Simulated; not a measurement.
**Run report: ZrH$_{2}$ClF$_{3}$, molecular dynamics (part 1 of 3)**

The run: molecular dynamics of ZrH$_{2}$ClF$_{3}$. Method and program: RKS PBE0-D4/def2-mTZVP.

It belongs to a series of runs on one base structure; here: dynamics from the highest image of the converged band. Figures and captions count atoms from 1; the log counts them from 0 in places.

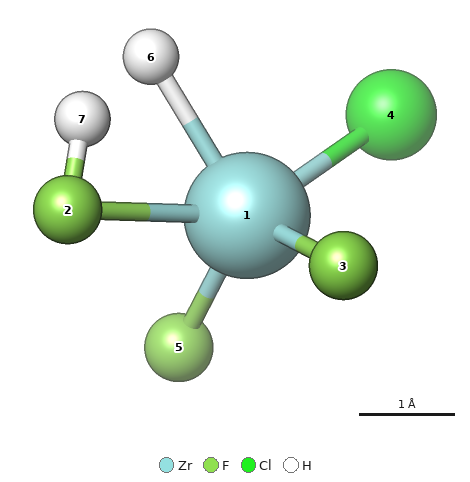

*The input geometry (ball-and-stick view, seen at a tilt; atoms are numbered from 1 in the order of the input). Sticks mark near contacts.*

Input file:
```yaml
crystal:
  periodic: [false, false, false]
  atoms:
    - { symbol: Zr, position_ang: [0.067627, 0.342129, -0.113337] }
    - { symbol: F, position_ang: [0.84971, -0.017411, 1.990602] }
    - { symbol: F, position_ang: [1.741587, -0.11276, -0.863836] }
    - { symbol: Cl, position_ang: [-0.933515, 1.758076, -1.688868] }
    - { symbol: F, position_ang: [-1.161303, -1.080004, 0.093891] }
    - { symbol: H, position_ang: [0.045537, 1.806598, 1.208096] }
    - { symbol: H, position_ang: [0.529856, 0.980872, 1.931351] }
basis:
  gaussian: { orbitals: def2-mTZVP }
hamiltonian:
  xc: pbe0
  dispersion: d4
md:
  timestep: 0.5
  n_steps: 200
  ensemble: nve
  temperature: 300.0
  initial_velocities: maxwell_boltzmann
  seed: 4185
```

Machine: 4 threads of Arm Neoverse V2, 24 GiB of memory available, shared host.

Launch command:
```bash
dft run input.yaml --threads 4 --pin off --max-ram 5120MiB --backend cpu --events-out ev --progress --plain --runs-dir out
```

Output:
```
Engine: dft, aarch64-unknown-linux-gnu
Functional definition: PBE0
  parameter a = 0.25
  parameter kappa = 0.804
  parameter beta = 0.06672455060314922
  exchange = (1 - a)*pbe_x(kappa = kappa, mu = beta*pi^2/3) + a*exact_x
  correlation = pbe_c(beta = beta)
1175 factors; integrals over basis functions are off by at most 5.5e-4 eV
mean field evaluation 1: about -21978.0763 eV, gradient 6.2e1 eV
mean field evaluation 2: about -21941.9669 eV, gradient 1.7e2 eV
mean field evaluation 4: about -21983.8280 eV, gradient 8.3e0 eV
mean field evaluation 8: about -21983.9622 eV, gradient 3.6e-1 eV
mean field evaluation 16: about -21983.9625 eV, gradient 5.0e-5 eV
mean field -21983.96247596 eV, -807.8957197266 hartree, gradient 4.8e-5 eV, S^2 0.000000; 0 other end points of the search recorded, 0 dependent functions left out
the calculation of the forces begins
reference -21983.96251975 eV, -807.8957213359 hartree; 29, 29 occupied and 89, 89 virtual orbitals, 1175 factors
md step     0: t =     0.00 fs  T =   300.0 K  F+E_penalty+E_count = -21984.08708371 eV  E_kin = 0.193890 eV  conserved = -21983.89319371 eV  (29 SCF iters)
these checks for a lower state are left out or cut short: starts, cluster_reference, orbital_swaps, neighbouring_geometries, increment
1175 factors; integrals over basis functions are off by at most 5.4e-4 eV
mean field -21983.96058346 eV, -807.8956501786 hartree, gradient 1.2e-5 eV, S^2 0.000000; 0 other end points of the search recorded, 0 dependent functions left out
the calculation of the forces begins
reference -21983.96062725 eV, -807.8956517878 hartree; 29, 29 occupied and 89, 89 virtual orbitals, 1175 factors
md step     1: t =     0.50 fs  T =   297.0 K  F+E_penalty+E_count = -21984.08511652 eV  E_kin = 0.191922 eV  conserved = -21983.89319404 eV  (27 SCF iters, 3 dispersion substeps)
[... from here on the SCF iterations and repeated set-up lines of each step are left out, up to the last step ...]
md step     2: t =     1.00 fs  T =   288.7 K  F+E_penalty+E_count = -21984.07977048 eV  E_kin = 0.186592 eV  conserved = -21983.89317887 eV  (27 SCF iters, 3 dispersion substeps)
md step     3: t =     1.50 fs  T =   275.7 K  F+E_penalty+E_count = -21984.07131161 eV  E_kin = 0.178162 eV  conserved = -21983.89314919 eV  (27 SCF iters, 3 dispersion substeps)
md step     4: t =     2.00 fs  T =   258.6 K  F+E_penalty+E_count = -21984.06023208 eV  E_kin = 0.167125 eV  conserved = -21983.89310725 eV  (26 SCF iters, 3 dispersion substeps)
md step     5: t =     2.50 fs  T =   238.5 K  F+E_penalty+E_count = -21984.04721203 eV  E_kin = 0.154155 eV  conserved = -21983.89305671 eV  (27 SCF iters, 3 dispersion substeps)
md step     6: t =     3.00 fs  T =   216.7 K  F+E_penalty+E_count = -21984.03306279 eV  E_kin = 0.140061 eV  conserved = -21983.89300189 eV  (27 SCF iters, 3 dispersion substeps)
md step     7: t =     3.50 fs  T =   194.5 K  F+E_penalty+E_count = -21984.01865864 eV  E_kin = 0.125711 eV  conserved = -21983.89294745 eV  (27 SCF iters, 3 dispersion substeps)
md step     8: t =     4.00 fs  T =   173.2 K  F+E_penalty+E_count = -21984.00486367 eV  E_kin = 0.111966 eV  conserved = -21983.89289787 eV  (28 SCF iters, 3 dispersion substeps)
md step     9: t =     4.50 fs  T =   154.1 K  F+E_penalty+E_count = -21983.99246124 eV  E_kin = 0.099604 eV  conserved = -21983.89285702 eV  (28 SCF iters, 3 dispersion substeps)
md step    10: t =     5.00 fs  T =   138.1 K  F+E_penalty+E_count = -21983.98209301 eV  E_kin = 0.089265 eV  conserved = -21983.89282792 eV  (27 SCF iters, 3 dispersion substeps)
md step    11: t =     5.50 fs  T =   125.9 K  F+E_penalty+E_count = -21983.97421329 eV  E_kin = 0.081401 eV  conserved = -21983.89281215 eV  (27 SCF iters, 3 dispersion substeps)
md step    12: t =     6.00 fs  T =   118.0 K  F+E_penalty+E_count = -21983.96906434 eV  E_kin = 0.076255 eV  conserved = -21983.89280981 eV  (27 SCF iters, 3 dispersion substeps)
md step    13: t =     6.50 fs  T =   114.3 K  F+E_penalty+E_count = -21983.96667461 eV  E_kin = 0.073855 eV  conserved = -21983.89281955 eV  (27 SCF iters, 3 dispersion substeps)
md step    14: t =     7.00 fs  T =   114.6 K  F+E_penalty+E_count = -21983.96687973 eV  E_kin = 0.074041 eV  conserved = -21983.89283900 eV  (27 SCF iters, 3 dispersion substeps)
md step    15: t =     7.50 fs  T =   118.4 K  F+E_penalty+E_count = -21983.96936146 eV  E_kin = 0.076497 eV  conserved = -21983.89286487 eV  (27 SCF iters, 3 dispersion substeps)
md step    16: t =     8.00 fs  T =   125.0 K  F+E_penalty+E_count = -21983.97369865 eV  E_kin = 0.080805 eV  conserved = -21983.89289341 eV  (27 SCF iters, 3 dispersion substeps)
md step    17: t =     8.50 fs  T =   133.8 K  F+E_penalty+E_count = -21983.97942229 eV  E_kin = 0.086501 eV  conserved = -21983.89292178 eV  (26 SCF iters, 3 dispersion substeps)
md step    18: t =     9.00 fs  T =   144.1 K  F+E_penalty+E_count = -21983.98606426 eV  E_kin = 0.093117 eV  conserved = -21983.89294753 eV  (27 SCF iters, 3 dispersion substeps)
md step    19: t =     9.50 fs  T =   155.1 K  F+E_penalty+E_count = -21983.99319710 eV  E_kin = 0.100228 eV  conserved = -21983.89296906 eV  (27 SCF iters, 3 dispersion substeps)
md step    20: t =    10.00 fs  T =   166.3 K  F+E_penalty+E_count = -21984.00046021 eV  E_kin = 0.107475 eV  conserved = -21983.89298567 eV  (26 SCF iters, 3 dispersion substeps)
md step    21: t =    10.50 fs  T =   177.3 K  F+E_penalty+E_count = -21984.00757285 eV  E_kin = 0.114576 eV  conserved = -21983.89299727 eV  (30 SCF iters, 3 dispersion substeps)
md step    22: t =    11.00 fs  T =   187.7 K  F+E_penalty+E_count = -21984.01433653 eV  E_kin = 0.121332 eV  conserved = -21983.89300442 eV  (26 SCF iters, 3 dispersion substeps)
md step    23: t =    11.50 fs  T =   197.5 K  F+E_penalty+E_count = -21984.02062886 eV  E_kin = 0.127621 eV  conserved = -21983.89300743 eV  (25 SCF iters, 3 dispersion substeps)
md step    24: t =    12.00 fs  T =   206.4 K  F+E_penalty+E_count = -21984.02639506 eV  E_kin = 0.133388 eV  conserved = -21983.89300713 eV  (26 SCF iters, 3 dispersion substeps)
md step    25: t =    12.50 fs  T =   214.5 K  F+E_penalty+E_count = -21984.03163707 eV  E_kin = 0.138633 eV  conserved = -21983.89300398 eV  (26 SCF iters, 3 dispersion substeps)
md step    26: t =    13.00 fs  T =   221.9 K  F+E_penalty+E_count = -21984.03640490 eV  E_kin = 0.143407 eV  conserved = -21983.89299838 eV  (26 SCF iters, 3 dispersion substeps)
md step    27: t =    13.50 fs  T =   228.7 K  F+E_penalty+E_count = -21984.04079038 eV  E_kin = 0.147800 eV  conserved = -21983.89299053 eV  (25 SCF iters, 3 dispersion substeps)
md step    28: t =    14.00 fs  T =   235.1 K  F+E_penalty+E_count = -21984.04492347 eV  E_kin = 0.151943 eV  conserved = -21983.89298034 eV  (26 SCF iters, 3 dispersion substeps)
md step    29: t =    14.50 fs  T =   241.4 K  F+E_penalty+E_count = -21984.04897129 eV  E_kin = 0.156003 eV  conserved = -21983.89296789 eV  (27 SCF iters, 3 dispersion substeps)
md step    30: t =    15.00 fs  T =   247.8 K  F+E_penalty+E_count = -21984.05313681 eV  E_kin = 0.160183 eV  conserved = -21983.89295338 eV  (27 SCF iters, 3 dispersion substeps)
md step    31: t =    15.50 fs  T =   254.9 K  F+E_penalty+E_count = -21984.05765555 eV  E_kin = 0.164718 eV  conserved = -21983.89293749 eV  (26 SCF iters, 3 dispersion substeps)
md step    32: t =    16.00 fs  T =   262.8 K  F+E_penalty+E_count = -21984.06278560 eV  E_kin = 0.169864 eV  conserved = -21983.89292177 eV  (33 SCF iters, 3 dispersion substeps)
md step    33: t =    16.50 fs  T =   272.1 K  F+E_penalty+E_count = -21984.06878569 eV  E_kin = 0.175877 eV  conserved = -21983.89290917 eV  (34 SCF iters, 3 dispersion substeps)
md step    34: t =    17.00 fs  T =   283.1 K  F+E_penalty+E_count = -21984.07587471 eV  E_kin = 0.182970 eV  conserved = -21983.89290477 eV  (33 SCF iters, 3 dispersion substeps)
md step    35: t =    17.50 fs  T =   295.9 K  F+E_penalty+E_count = -21984.08416551 eV  E_kin = 0.191249 eV  conserved = -21983.89291609 eV  (34 SCF iters, 3 dispersion substeps)
md step    36: t =    18.00 fs  T =   310.4 K  F+E_penalty+E_count = -21984.09356886 eV  E_kin = 0.200616 eV  conserved = -21983.89295315 eV  (34 SCF iters, 3 dispersion substeps)
md step    37: t =    18.50 fs  T =   325.9 K  F+E_penalty+E_count = -21984.10366472 eV  E_kin = 0.210638 eV  conserved = -21983.89302676 eV  (34 SCF iters, 3 dispersion substeps)
md step    38: t =    19.00 fs  T =   341.0 K  F+E_penalty+E_count = -21984.11355923 eV  E_kin = 0.220416 eV  conserved = -21983.89314319 eV  (34 SCF iters, 3 dispersion substeps)
md step    39: t =    19.50 fs  T =   353.6 K  F+E_penalty+E_count = -21984.12182820 eV  E_kin = 0.228537 eV  conserved = -21983.89329124 eV  (33 SCF iters, 3 dispersion substeps)
md step    40: t =    20.00 fs  T =   361.0 K  F+E_penalty+E_count = -21984.12675985 eV  E_kin = 0.233334 eV  conserved = -21983.89342550 eV  (34 SCF iters, 3 dispersion substeps)
md step    41: t =    20.50 fs  T =   361.5 K  F+E_penalty+E_count = -21984.12711230 eV  E_kin = 0.233656 eV  conserved = -21983.89345609 eV  (34 SCF iters, 3 dispersion substeps)
md step    42: t =    21.00 fs  T =   356.1 K  F+E_penalty+E_count = -21984.12344984 eV  E_kin = 0.230174 eV  conserved = -21983.89327550 eV  (30 SCF iters, 3 dispersion substeps)
md step    43: t =    21.50 fs  T =   350.8 K  F+E_penalty+E_count = -21984.11957536 eV  E_kin = 0.226719 eV  conserved = -21983.89285610 eV  (33 SCF iters, 3 dispersion substeps)
md step    44: t =    22.00 fs  T =   356.3 K  F+E_penalty+E_count = -21984.12262675 eV  E_kin = 0.230258 eV  conserved = -21983.89236896 eV  (34 SCF iters, 3 dispersion substeps)
md step    45: t =    22.50 fs  T =   383.9 K  F+E_penalty+E_count = -21984.14028358 eV  E_kin = 0.248133 eV  conserved = -21983.89215058 eV  (33 SCF iters, 3 dispersion substeps)
md step    46: t =    23.00 fs  T =   438.5 K  F+E_penalty+E_count = -21984.17582763 eV  E_kin = 0.283406 eV  conserved = -21983.89242176 eV  (34 SCF iters, 3 dispersion substeps)
md step    47: t =    23.50 fs  T =   513.7 K  F+E_penalty+E_count = -21984.22506437 eV  E_kin = 0.332024 eV  conserved = -21983.89304063 eV  (33 SCF iters, 3 dispersion substeps)
md step    48: t =    24.00 fs  T =   595.4 K  F+E_penalty+E_count = -21984.27843552 eV  E_kin = 0.384805 eV  conserved = -21983.89363049 eV  (33 SCF iters, 3 dispersion substeps)
md step    49: t =    24.50 fs  T =   669.4 K  F+E_penalty+E_count = -21984.32656721 eV  E_kin = 0.432657 eV  conserved = -21983.89391069 eV  (32 SCF iters, 3 dispersion substeps)
md step    50: t =    25.00 fs  T =   728.4 K  F+E_penalty+E_count = -21984.36461688 eV  E_kin = 0.470775 eV  conserved = -21983.89384229 eV  (33 SCF iters, 3 dispersion substeps)
md step    51: t =    25.50 fs  T =   773.0 K  F+E_penalty+E_count = -21984.39313342 eV  E_kin = 0.499590 eV  conserved = -21983.89354299 eV  (33 SCF iters, 5 dispersion substeps)
md step    52: t =    26.00 fs  T =   809.7 K  F+E_penalty+E_count = -21984.41644109 eV  E_kin = 0.523282 eV  conserved = -21983.89315897 eV  (34 SCF iters, 5 dispersion substeps)
md step    53: t =    26.50 fs  T =   847.3 K  F+E_penalty+E_count = -21984.44039179 eV  E_kin = 0.547586 eV  conserved = -21983.89280580 eV  (33 SCF iters, 5 dispersion substeps)
md step    54: t =    27.00 fs  T =   894.2 K  F+E_penalty+E_count = -21984.47047582 eV  E_kin = 0.577909 eV  conserved = -21983.89256662 eV  (34 SCF iters, 5 dispersion substeps)
md step    55: t =    27.50 fs  T =   956.1 K  F+E_penalty+E_count = -21984.51042451 eV  E_kin = 0.617915 eV  conserved = -21983.89250909 eV  (32 SCF iters, 5 dispersion substeps)
md step    56: t =    28.00 fs  T =  1034.2 K  F+E_penalty+E_count = -21984.56111134 eV  E_kin = 0.668417 eV  conserved = -21983.89269413 eV  (32 SCF iters, 5 dispersion substeps)
md step    57: t =    28.50 fs  T =  1124.1 K  F+E_penalty+E_count = -21984.61965324 eV  E_kin = 0.726495 eV  conserved = -21983.89315842 eV  (33 SCF iters, 5 dispersion substeps)
md step    58: t =    29.00 fs  T =  1214.9 K  F+E_penalty+E_count = -21984.67902114 eV  E_kin = 0.785170 eV  conserved = -21983.89385065 eV  (32 SCF iters, 5 dispersion substeps)
md step    59: t =    29.50 fs  T =  1291.3 K  F+E_penalty+E_count = -21984.72912900 eV  E_kin = 0.834596 eV  conserved = -21983.89453328 eV  (33 SCF iters, 5 dispersion substeps)
md step    60: t =    30.00 fs  T =  1340.0 K  F+E_penalty+E_count = -21984.76078116 eV  E_kin = 0.866044 eV  conserved = -21983.89473745 eV  (32 SCF iters, 5 dispersion substeps)
md step    61: t =    30.50 fs  T =  1359.5 K  F+E_penalty+E_count = -21984.77267929 eV  E_kin = 0.878652 eV  conserved = -21983.89402736 eV  (29 SCF iters, 5 dispersion substeps)
md step    62: t =    31.00 fs  T =  1368.4 K  F+E_penalty+E_count = -21984.77703962 eV  E_kin = 0.884367 eV  conserved = -21983.89267294 eV  (34 SCF iters, 5 dispersion substeps)
md step    63: t =    31.50 fs  T =  1396.6 K  F+E_penalty+E_count = -21984.79448553 eV  E_kin = 0.902594 eV  conserved = -21983.89189193 eV  (34 SCF iters, 5 dispersion substeps)
md step    64: t =    32.00 fs  T =  1460.3 K  F+E_penalty+E_count = -21984.83638177 eV  E_kin = 0.943805 eV  conserved = -21983.89257630 eV  (33 SCF iters, 5 dispersion substeps)
md step    65: t =    32.50 fs  T =  1545.1 K  F+E_penalty+E_count = -21984.89262056 eV  E_kin = 0.998587 eV  conserved = -21983.89403362 eV  (33 SCF iters, 5 dispersion substeps)
md step    66: t =    33.00 fs  T =  1618.9 K  F+E_penalty+E_count = -21984.94125064 eV  E_kin = 1.046302 eV  conserved = -21983.89494866 eV  (33 SCF iters, 5 dispersion substeps)
md step    67: t =    33.50 fs  T =  1659.6 K  F+E_penalty+E_count = -21984.96743032 eV  E_kin = 1.072572 eV  conserved = -21983.89485791 eV  (33 SCF iters, 5 dispersion substeps)
md step    68: t =    34.00 fs  T =  1666.6 K  F+E_penalty+E_count = -21984.97127764 eV  E_kin = 1.077143 eV  conserved = -21983.89413473 eV  (33 SCF iters, 5 dispersion substeps)
md step    69: t =    34.50 fs  T =  1655.5 K  F+E_penalty+E_count = -21984.96323248 eV  E_kin = 1.069924 eV  conserved = -21983.89330869 eV  (33 SCF iters, 5 dispersion substeps)
md step    70: t =    35.00 fs  T =  1645.2 K  F+E_penalty+E_count = -21984.95601235 eV  E_kin = 1.063294 eV  conserved = -21983.89271794 eV  (34 SCF iters, 5 dispersion substeps)
md step    71: t =    35.50 fs  T =  1649.8 K  F+E_penalty+E_count = -21984.95873809 eV  E_kin = 1.066253 eV  conserved = -21983.89248516 eV  (34 SCF iters, 5 dispersion substeps)
md step    72: t =    36.00 fs  T =  1674.4 K  F+E_penalty+E_count = -21984.97479273 eV  E_kin = 1.082170 eV  conserved = -21983.89262272 eV  (34 SCF iters, 5 dispersion substeps)
md step    73: t =    36.50 fs  T =  1715.8 K  F+E_penalty+E_count = -21985.00204490 eV  E_kin = 1.108909 eV  conserved = -21983.89313618 eV  (33 SCF iters, 5 dispersion substeps)
md step    74: t =    37.00 fs  T =  1762.0 K  F+E_penalty+E_count = -21985.03274137 eV  E_kin = 1.138768 eV  conserved = -21983.89397313 eV  (34 SCF iters, 5 dispersion substeps)
md step    75: t =    37.50 fs  T =  1793.8 K  F+E_penalty+E_count = -21985.05416987 eV  E_kin = 1.159313 eV  conserved = -21983.89485707 eV  (33 SCF iters, 5 dispersion substeps)
md step    76: t =    38.00 fs  T =  1792.1 K  F+E_penalty+E_count = -21985.05344723 eV  E_kin = 1.158227 eV  conserved = -21983.89522047 eV  (33 SCF iters, 5 dispersion substeps)
md step    77: t =    38.50 fs  T =  1751.5 K  F+E_penalty+E_count = -21985.02649976 eV  E_kin = 1.132011 eV  conserved = -21983.89448897 eV  (34 SCF iters, 5 dispersion substeps)
md step    78: t =    39.00 fs  T =  1691.0 K  F+E_penalty+E_count = -21984.98581596 eV  E_kin = 1.092924 eV  conserved = -21983.89289244 eV  (34 SCF iters, 5 dispersion substeps)
md step    79: t =    39.50 fs  T =  1645.9 K  F+E_penalty+E_count = -21984.95562005 eV  E_kin = 1.063744 eV  conserved = -21983.89187654 eV  (29 SCF iters, 5 dispersion substeps)
md step    80: t =    40.00 fs  T =  1637.3 K  F+E_penalty+E_count = -21984.95075747 eV  E_kin = 1.058166 eV  conserved = -21983.89259145 eV  (33 SCF iters, 5 dispersion substeps)
md step    81: t =    40.50 fs  T =  1650.4 K  F+E_penalty+E_count = -21984.96088613 eV  E_kin = 1.066657 eV  conserved = -21983.89422943 eV  (33 SCF iters, 5 dispersion substeps)
md step    82: t =    41.00 fs  T =  1649.9 K  F+E_penalty+E_count = -21984.96156517 eV  E_kin = 1.066357 eV  conserved = -21983.89520786 eV  (32 SCF iters, 5 dispersion substeps)
md step    83: t =    41.50 fs  T =  1612.2 K  F+E_penalty+E_count = -21984.93695996 eV  E_kin = 1.041940 eV  conserved = -21983.89502019 eV  (32 SCF iters, 5 dispersion substeps)
md step    84: t =    42.00 fs  T =  1538.7 K  F+E_penalty+E_count = -21984.88859701 eV  E_kin = 0.994443 eV  conserved = -21983.89415411 eV  (32 SCF iters, 5 dispersion substeps)
md step    85: t =    42.50 fs  T =  1448.1 K  F+E_penalty+E_count = -21984.82916120 eV  E_kin = 0.935931 eV  conserved = -21983.89322995 eV  (33 SCF iters, 5 dispersion substeps)
md step    86: t =    43.00 fs  T =  1362.0 K  F+E_penalty+E_count = -21984.77287388 eV  E_kin = 0.880276 eV  conserved = -21983.89259797 eV  (32 SCF iters, 5 dispersion substeps)
```

The PBE0-D4/def2-mTZVP dynamics run behind this (7 atoms in its input) took 6.2 min of wall time on 4 threads of Arm Neoverse V2. The machine was shared, so the time is rough. The program was a development build.
